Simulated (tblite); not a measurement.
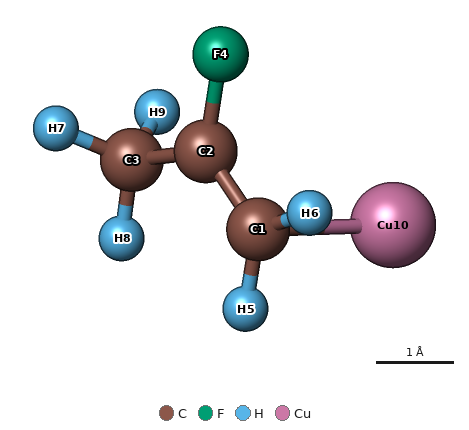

Figure 1. The structure as given in the input (ball-and-stick view, seen at a tilt; atoms are numbered from 1 in the order of the input). Sticks mark near contacts.

Geometry relaxation of C₃H₅CuF (charge +1) (part 1 of 3)

- system: C₃H₅CuF, charge +1
- method: GFN2-xTB geometry optimisation, gas phase (tblite 0.8.0)

Output:
```
step      E/eV     max force
  0    -465.75979    1.604
  1    -465.82831    1.239
  2    -465.88954    0.924
  3    -465.93850    0.685
  4    -465.96122    0.450
  5    -465.97506    0.353
  6    -465.98118    0.285
  7    -465.98846    0.261
  8    -465.99330    0.183
  9    -465.99575    0.118
 10    -465.99676    0.089
 11    -465.99758    0.082
 12    -465.99847    0.111
 13    -465.99933    0.147
 14    -466.00025    0.151
 15    -466.00134    0.124
 16    -466.00242    0.095
 17    -466.00317    0.061
 18    -466.00358    0.056
 19    -466.00395    0.064
 20    -466.00450    0.069
 21    -466.00519    0.084
 22    -466.00588    0.087
 23    -466.00653    0.078
 24    -466.00725    0.085
 25    -466.00803    0.082
 26    -466.00863    0.057
 27    -466.00896    0.039
 28    -466.00914    0.045
 29    -466.00932    0.041
 30    -466.00950    0.037
 31    -466.00963    0.030
 32    -466.00973    0.029
 33    -466.00983    0.036
 34    -466.00995    0.032
 35    -466.01005    0.023
 36    -466.01011    0.022
 37    -466.01017    0.024
 38    -466.01027    0.036
 39    -466.01046    0.055
 40    -466.01075    0.065
 41    -466.01102    0.049
 42    -466.01118    0.035
 43    -466.01128    0.029
 44    -466.01135    0.024
 45    -466.01140    0.024
 46    -466.01143    0.014
 47    -466.01146    0.015
 48    -466.01148    0.015
 49    -466.01150    0.014
 50    -466.01152    0.011
 51    -466.01153    0.011
 52    -466.01155    0.017
 53    -466.01160    0.023
 54    -466.01167    0.030
 55    -466.01175    0.029
 56    -466.01180    0.018
 57    -466.01182    0.014
 58    -466.01184    0.012
 59    -466.01186    0.009
```

Trajectory as extended XYZ (Å, eV, eV/Å), 60 frames, from step=0 to step=59:
```
10
Properties=species:S:1:pos:R:3:forces:R:3 step=0 energy=-465.75979
C     1.2868   -0.1474    0.6069   -0.2060  -1.1380  -1.1120
C     0.2833    0.3783   -0.1557    0.4450   0.1930  -0.2390
C    -1.0603   -0.1672   -0.3396   -0.9720   0.3480  -0.2500
F     0.5009    1.5200   -0.8332   -0.0400  -0.5440   0.5390
H     1.1106   -1.0714    1.1753   -0.1440   0.7170   0.2030
H     2.2255    0.3595    0.6692    0.3560   0.6550   0.6000
H    -1.8257    0.5774   -0.0086    0.5240  -0.4570  -0.2280
H    -1.2145   -1.0941    0.2015    0.0390   0.0420   0.0330
H    -1.2502   -0.3341   -1.4176    0.0140   0.1550   0.5030
Cu    2.2446   -1.3081   -0.9027   -0.0150   0.0290  -0.0490
10
Properties=species:S:1:pos:R:3:forces:R:3 step=1 energy=-465.82831
C     1.2838   -0.1637    0.5910    0.6460  -0.5240  -0.9180
C     0.2896    0.3810   -0.1592   -0.3170  -0.2190  -0.2500
C    -1.0742   -0.1623   -0.3432   -0.0510   0.0240   0.0370
F     0.5004    1.5123   -0.8255    0.0760  -0.1400   0.3100
H     1.1085   -1.0612    1.1782   -0.2230   0.4120   0.3230
H     2.2306    0.3689    0.6778   -0.1860   0.2870   0.4930
H    -1.8182    0.5709   -0.0119    0.1170  -0.0800  -0.0620
H    -1.2139   -1.0935    0.2020    0.0050   0.1350  -0.0300
H    -1.2500   -0.3319   -1.4104   -0.0780   0.0990   0.1690
Cu    2.2444   -1.3077   -0.9034    0.0100   0.0070  -0.0720
10
Properties=species:S:1:pos:R:3:forces:R:3 step=2 energy=-465.88954
C     1.2971   -0.1861    0.5597    0.5750  -0.0630  -0.7200
C     0.2862    0.3776   -0.1671   -0.1430  -0.5790   0.0510
C    -1.0840   -0.1586   -0.3445    0.5450  -0.3010   0.1770
F     0.5018    1.5042   -0.8134    0.0930   0.2460   0.0510
H     1.1020   -1.0452    1.1876   -0.2030   0.2360   0.3160
H     2.2294    0.3814    0.6947   -0.4320   0.0740   0.3290
H    -1.8108    0.5649   -0.0154   -0.2850   0.3110   0.1200
H    -1.2134   -1.0900    0.2016   -0.0390   0.0950  -0.0190
H    -1.2517   -0.3282   -1.4020   -0.1740   0.0310  -0.1730
Cu    2.2445   -1.3073   -0.9055    0.0630  -0.0510  -0.1310
10
Properties=species:S:1:pos:R:3:forces:R:3 step=3 energy=-465.93850
C     1.3163   -0.2113    0.5137    0.6140   0.0220   0.1490
C     0.2853    0.3635   -0.1726   -0.0950  -0.2820  -0.1290
C    -1.0858   -0.1605   -0.3435    0.6260  -0.2120   0.1810
F     0.5045    1.5003   -0.8002    0.0190   0.2570  -0.0130
H     1.0921   -1.0235    1.2024   -0.0870   0.2370   0.0760
H     2.2218    0.3967    0.7180   -0.6110  -0.1340   0.0670
H    -1.8085    0.5647   -0.0166   -0.3220   0.3880   0.1700
H    -1.2138   -1.0854    0.2012   -0.0900  -0.1060   0.0720
H    -1.2567   -0.3239   -1.3966   -0.2090  -0.0220  -0.3400
Cu    2.2459   -1.3080   -0.9104    0.1550  -0.1480  -0.2340
10
Properties=species:S:1:pos:R:3:forces:R:3 step=4 energy=-465.96122
C     1.3321   -0.2242    0.4976    0.1150   0.1760   0.1940
C     0.2855    0.3555   -0.1780    0.3000  -0.1940  -0.0220
C    -1.0802   -0.1629   -0.3412    0.2290  -0.0580   0.0490
F     0.5054    1.5009   -0.7937   -0.0200   0.1690  -0.0050
H     1.0869   -1.0091    1.2091   -0.0310   0.1390   0.0450
H     2.2103    0.4020    0.7290   -0.4420  -0.0840   0.0190
H    -1.8109    0.5692   -0.0151   -0.0890   0.1960   0.0940
H    -1.2153   -1.0857    0.2026   -0.0770  -0.1430   0.0840
H    -1.2619   -0.3222   -1.3985   -0.1750  -0.0140  -0.1860
Cu    2.2491   -1.3107   -0.9163    0.1890  -0.1870  -0.2720
10
Properties=species:S:1:pos:R:3:forces:R:3 step=5 energy=-465.97506
C     1.3418   -0.2284    0.4915   -0.1480   0.0070   0.2250
C     0.2927    0.3476   -0.1814    0.1640   0.0580  -0.1330
C    -1.0745   -0.1646   -0.3395   -0.0540   0.0070  -0.0540
F     0.5054    1.5038   -0.7897   -0.0200   0.0000   0.0480
H     1.0834   -0.9982    1.2139    0.0060   0.0640   0.0280
H     2.1959    0.4041    0.7360   -0.1230   0.0920   0.0560
H    -1.8127    0.5746   -0.0129    0.1550   0.0060   0.0210
H    -1.2176   -1.0888    0.2050   -0.0470  -0.0660   0.0320
H    -1.2681   -0.3214   -1.4023   -0.1110   0.0080   0.0260
Cu    2.2546   -1.3160   -0.9251    0.1780  -0.1750  -0.2490
10
Properties=species:S:1:pos:R:3:forces:R:3 step=6 energy=-465.98118
C     1.3447   -0.2308    0.4916   -0.2240   0.0150   0.1020
C     0.2975    0.3448   -0.1858    0.0530   0.0520  -0.0870
C    -1.0721   -0.1658   -0.3395   -0.1260   0.0170  -0.0790
F     0.5052    1.5052   -0.7868    0.0040  -0.0230   0.0320
H     1.0816   -0.9918    1.2171   -0.0050  -0.0240   0.0690
H     2.1871    0.4070    0.7408    0.0180   0.1550   0.0790
H    -1.8109    0.5773   -0.0114    0.2360  -0.0590   0.0000
H    -1.2194   -1.0909    0.2065   -0.0200  -0.0020  -0.0090
H    -1.2730   -0.3208   -1.4035   -0.0850   0.0080   0.0940
Cu    2.2603   -1.3215   -0.9335    0.1490  -0.1400  -0.1990
10
Properties=species:S:1:pos:R:3:forces:R:3 step=7 energy=-465.98846
C     1.3457   -0.2338    0.4917   -0.1560   0.0350   0.0240
C     0.3033    0.3406   -0.1929   -0.1300   0.0430  -0.0280
C    -1.0705   -0.1674   -0.3407   -0.1090  -0.0040  -0.0750
F     0.5056    1.5070   -0.7824    0.0310  -0.0430  -0.0050
H     1.0785   -0.9839    1.2235   -0.0150  -0.1020   0.0730
H     2.1755    0.4143    0.7494    0.0890   0.1480   0.0660
H    -1.8042    0.5802   -0.0093    0.2520  -0.0690   0.0030
H    -1.2222   -1.0931    0.2080    0.0120   0.0670  -0.0570
H    -1.2814   -0.3198   -1.4033   -0.0670  -0.0040   0.1030
Cu    2.2706   -1.3313   -0.9484    0.0930  -0.0720  -0.1060
10
Properties=species:S:1:pos:R:3:forces:R:3 step=8 energy=-465.99330
C     1.3436   -0.2340    0.4942   -0.0710   0.0500  -0.0420
C     0.3047    0.3385   -0.1983   -0.1520  -0.0020   0.0560
C    -1.0703   -0.1691   -0.3427   -0.0410  -0.0210  -0.0510
F     0.5063    1.5081   -0.7800    0.0340  -0.0450  -0.0380
H     1.0763   -0.9809    1.2291   -0.0150  -0.1100   0.0450
H     2.1681    0.4216    0.7560    0.0690   0.0960   0.0430
H    -1.7950    0.5815   -0.0074    0.1800  -0.0200   0.0280
H    -1.2240   -1.0937    0.2080    0.0270   0.0750  -0.0680
H    -1.2889   -0.3194   -1.4020   -0.0680  -0.0190   0.0430
Cu    2.2800   -1.3399   -0.9613    0.0390  -0.0050  -0.0160
10
Properties=species:S:1:pos:R:3:forces:R:3 step=9 energy=-465.99575
C     1.3404   -0.2321    0.4967    0.0130   0.0190  -0.0290
C     0.3031    0.3378   -0.1999   -0.0930  -0.0140   0.0720
C    -1.0707   -0.1704   -0.3448    0.0150  -0.0180  -0.0270
F     0.5072    1.5079   -0.7800    0.0190  -0.0500  -0.0480
H     1.0753   -0.9820    1.2322   -0.0020  -0.0600  -0.0080
H     2.1654    0.4266    0.7595    0.0060   0.0380   0.0210
H    -1.7869    0.5822   -0.0056    0.0880   0.0370   0.0510
H    -1.2245   -1.0929    0.2068    0.0230   0.0350  -0.0480
H    -1.2942   -0.3198   -1.4009   -0.0730  -0.0250  -0.0230
Cu    2.2858   -1.3446   -0.9685    0.0040   0.0370   0.0380
10
Properties=species:S:1:pos:R:3:forces:R:3 step=10 energy=-465.99676
C     1.3385   -0.2305    0.4984    0.0400  -0.0070  -0.0120
C     0.3009    0.3379   -0.1989   -0.0140  -0.0190   0.0500
C    -1.0709   -0.1710   -0.3462    0.0200  -0.0050  -0.0150
F     0.5078    1.5068   -0.7812    0.0050  -0.0470  -0.0430
H     1.0752   -0.9842    1.2327    0.0080  -0.0210  -0.0340
H     2.1651    0.4289    0.7605   -0.0340   0.0100   0.0140
H    -1.7821    0.5829   -0.0040    0.0370   0.0580   0.0560
H    -1.2242   -1.0920    0.2054    0.0130  -0.0030  -0.0250
H    -1.2973   -0.3205   -1.4009   -0.0690  -0.0180  -0.0440
Cu    2.2879   -1.3455   -0.9701   -0.0060   0.0510   0.0560
10
Properties=species:S:1:pos:R:3:forces:R:3 step=11 energy=-465.99758
C     1.3378   -0.2297    0.4991    0.0440  -0.0250   0.0130
C     0.2992    0.3377   -0.1973    0.0460  -0.0200   0.0000
C    -1.0710   -0.1715   -0.3477    0.0080   0.0080  -0.0050
F     0.5083    1.5049   -0.7829   -0.0040  -0.0390  -0.0340
H     1.0753   -0.9862    1.2323    0.0180   0.0060  -0.0480
H     2.1644    0.4309    0.7616   -0.0540  -0.0080   0.0100
H    -1.7777    0.5845   -0.0018    0.0060   0.0580   0.0490
H    -1.2237   -1.0915    0.2039    0.0020  -0.0310  -0.0080
H    -1.3009   -0.3213   -1.4017   -0.0560  -0.0040  -0.0370
Cu    2.2893   -1.3451   -0.9701   -0.0080   0.0550   0.0600
10
Properties=species:S:1:pos:R:3:forces:R:3 step=12 energy=-465.99847
C     1.3382   -0.2298    0.4994    0.0210  -0.0270   0.0270
C     0.2982    0.3368   -0.1958    0.0860  -0.0300  -0.0640
C    -1.0711   -0.1718   -0.3494   -0.0100   0.0160   0.0080
F     0.5089    1.5019   -0.7853   -0.0060  -0.0220  -0.0240
H     1.0757   -0.9879    1.2312    0.0240   0.0140  -0.0440
H     2.1623    0.4332    0.7635   -0.0530  -0.0150   0.0100
H    -1.7726    0.5874    0.0016   -0.0110   0.0380   0.0340
H    -1.2231   -1.0914    0.2020   -0.0120  -0.0460   0.0040
H    -1.3062   -0.3222   -1.4030   -0.0350   0.0190  -0.0070
Cu    2.2907   -1.3435   -0.9689   -0.0040   0.0520   0.0560
10
Properties=species:S:1:pos:R:3:forces:R:3 step=13 energy=-465.99933
C     1.3394   -0.2307    0.4994   -0.0100  -0.0140   0.0270
C     0.2986    0.3349   -0.1957    0.0810  -0.0400  -0.1160
C    -1.0714   -0.1719   -0.3508   -0.0200   0.0140   0.0200
F     0.5094    1.4985   -0.7879    0.0000  -0.0040  -0.0190
H     1.0762   -0.9890    1.2298    0.0240   0.0020  -0.0240
H     2.1591    0.4357    0.7661   -0.0310  -0.0130   0.0120
H    -1.7674    0.5910    0.0057   -0.0120   0.0070   0.0150
H    -1.2228   -1.0921    0.2002   -0.0220  -0.0390   0.0060
H    -1.3124   -0.3226   -1.4043   -0.0130   0.0420   0.0330
Cu    2.2922   -1.3410   -0.9669    0.0030   0.0450   0.0460
10
Properties=species:S:1:pos:R:3:forces:R:3 step=14 energy=-466.00025
C     1.3406   -0.2319    0.4993   -0.0410   0.0070   0.0120
C     0.3002    0.3317   -0.1980    0.0420  -0.0460  -0.1380
C    -1.0717   -0.1719   -0.3520   -0.0180   0.0020   0.0260
F     0.5102    1.4948   -0.7910    0.0120   0.0110  -0.0200
H     1.0771   -0.9902    1.2281    0.0160  -0.0210   0.0050
H     2.1548    0.4384    0.7694    0.0010  -0.0040   0.0160
H    -1.7619    0.5950    0.0105   -0.0030  -0.0280  -0.0020
H    -1.2229   -1.0934    0.1982   -0.0280  -0.0180   0.0020
H    -1.3194   -0.3222   -1.4050    0.0050   0.0610   0.0660
Cu    2.2940   -1.3376   -0.9640    0.0130   0.0350   0.0320
10
Properties=species:S:1:pos:R:3:forces:R:3 step=15 energy=-466.00134
C     1.3415   -0.2331    0.4995   -0.0570   0.0260  -0.0080
C     0.3028    0.3270   -0.2032   -0.0130  -0.0390  -0.1170
C    -1.0723   -0.1720   -0.3528   -0.0050  -0.0140   0.0260
F     0.5113    1.4907   -0.7952    0.0260   0.0170  -0.0290
H     1.0784   -0.9921    1.2261    0.0020  -0.0410   0.0310
H     2.1497    0.4414    0.7737    0.0310   0.0040   0.0170
H    -1.7555    0.5994    0.0162    0.0080  -0.0580  -0.0130
H    -1.2236   -1.0952    0.1959   -0.0310   0.0090  -0.0010
H    -1.3278   -0.3205   -1.4046    0.0140   0.0730   0.0810
Cu    2.2965   -1.3327   -0.9600    0.0250   0.0240   0.0140
10
Properties=species:S:1:pos:R:3:forces:R:3 step=16 energy=-466.00242
C     1.3411   -0.2336    0.5003   -0.0500   0.0290  -0.0230
C     0.3054    0.3215   -0.2108   -0.0510  -0.0180  -0.0540
C    -1.0728   -0.1724   -0.3531    0.0120  -0.0250   0.0170
F     0.5130    1.4868   -0.8005    0.0330   0.0090  -0.0410
H     1.0800   -0.9950    1.2244   -0.0140  -0.0400   0.0420
H     2.1449    0.4442    0.7781    0.0430   0.0050   0.0130
H    -1.7490    0.6028    0.0219    0.0120  -0.0720  -0.0130
H    -1.2250   -1.0971    0.1935   -0.0280   0.0270   0.0000
H    -1.3362   -0.3173   -1.4029    0.0100   0.0710   0.0620
Cu    2.2995   -1.3272   -0.9554    0.0340   0.0140  -0.0020
10
Properties=species:S:1:pos:R:3:forces:R:3 step=17 energy=-466.00317
C     1.3396   -0.2331    0.5012   -0.0220   0.0130  -0.0210
C     0.3066    0.3177   -0.2171   -0.0470   0.0080   0.0140
C    -1.0729   -0.1730   -0.3530    0.0210  -0.0230   0.0060
F     0.5147    1.4842   -0.8051    0.0280  -0.0100  -0.0480
H     1.0810   -0.9980    1.2236   -0.0240  -0.0150   0.0290
H     2.1425    0.4459    0.7809    0.0280  -0.0030   0.0050
H    -1.7445    0.6038    0.0257    0.0020  -0.0610   0.0000
H    -1.2265   -1.0982    0.1920   -0.0210   0.0230   0.0060
H    -1.3417   -0.3137   -1.4007   -0.0020   0.0580   0.0200
Cu    2.3022   -1.3229   -0.9520    0.0370   0.0100  -0.0110
10
Properties=species:S:1:pos:R:3:forces:R:3 step=18 energy=-466.00358
C     1.3381   -0.2324    0.5020    0.0050  -0.0050  -0.0070
C     0.3065    0.3163   -0.2199   -0.0190   0.0220   0.0480
C    -1.0728   -0.1737   -0.3528    0.0150  -0.0120   0.0000
F     0.5160    1.4828   -0.8085    0.0180  -0.0250  -0.0470
H     1.0812   -1.0000    1.2235   -0.0260   0.0140   0.0100
H     2.1421    0.4464    0.7820    0.0070  -0.0140  -0.0020
H    -1.7424    0.6030    0.0275   -0.0120  -0.0400   0.0140
H    -1.2277   -1.0984    0.1914   -0.0140   0.0070   0.0120
H    -1.3442   -0.3107   -1.3992   -0.0110   0.0430  -0.0140
Cu    2.3042   -1.3205   -0.9504    0.0370   0.0100  -0.0130
10
Properties=species:S:1:pos:R:3:forces:R:3 step=19 energy=-466.00395
C     1.3369   -0.2319    0.5025    0.0240  -0.0190   0.0080
C     0.3061    0.3156   -0.2213    0.0120   0.0260   0.0570
C    -1.0724   -0.1744   -0.3527    0.0020   0.0030  -0.0040
F     0.5174    1.4811   -0.8122    0.0080  -0.0360  -0.0410
H     1.0809   -1.0013    1.2236   -0.0260   0.0370  -0.0050
H     2.1420    0.4465    0.7829   -0.0100  -0.0230  -0.0080
H    -1.7410    0.6015    0.0292   -0.0270  -0.0170   0.0270
H    -1.2289   -1.0985    0.1912   -0.0060  -0.0110   0.0130
H    -1.3464   -0.3075   -1.3983   -0.0130   0.0290  -0.0360
Cu    2.3065   -1.3184   -0.9494    0.0360   0.0100  -0.0130
10
Properties=species:S:1:pos:R:3:forces:R:3 step=20 energy=-466.00450
C     1.3358   -0.2318    0.5030    0.0360  -0.0280   0.0250
C     0.3058    0.3148   -0.2224    0.0440   0.0200   0.0490
C    -1.0719   -0.1754   -0.3526   -0.0200   0.0220  -0.0050
F     0.5197    1.4776   -0.8186   -0.0050  -0.0450  -0.0280
H     1.0797   -1.0024    1.2238   -0.0240   0.0570  -0.0170
H     2.1413    0.4465    0.7843   -0.0210  -0.0300  -0.0130
H    -1.7390    0.5990    0.0326   -0.0440   0.0130   0.0420
H    -1.2309   -1.0988    0.1910    0.0070  -0.0280   0.0060
H    -1.3504   -0.3019   -1.3975   -0.0060   0.0100  -0.0470
Cu    2.3109   -1.3149   -0.9481    0.0350   0.0090  -0.0120
```

A run of the GFN2-xTB geometry optimisation behind this (10 atoms in its input) took 0.26 s (wall time) on one thread of Arm Neoverse V1. The host was shared with other jobs, which can slow a run.
